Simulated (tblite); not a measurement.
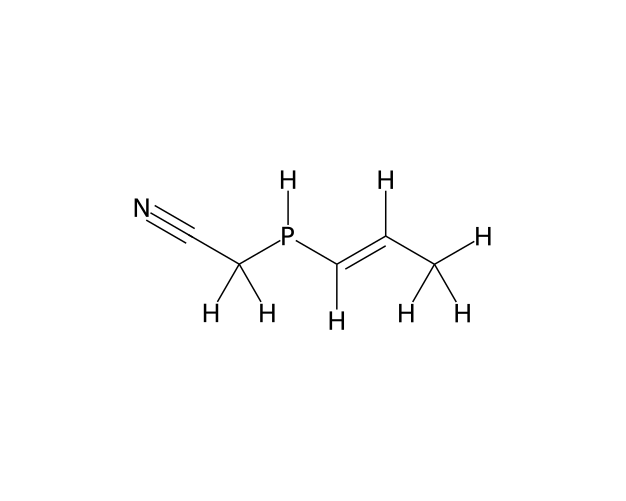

The picture comes from a calculation with tblite.

2D structure.

**Transcribe the drawing into SMILES.**

C/C=C/PCC#N

**What is the molecular formula?**

C5H8NP.

**An optimisation with GFN2-xTB gave a structure of which point group?**

C1. Other conformers may differ.
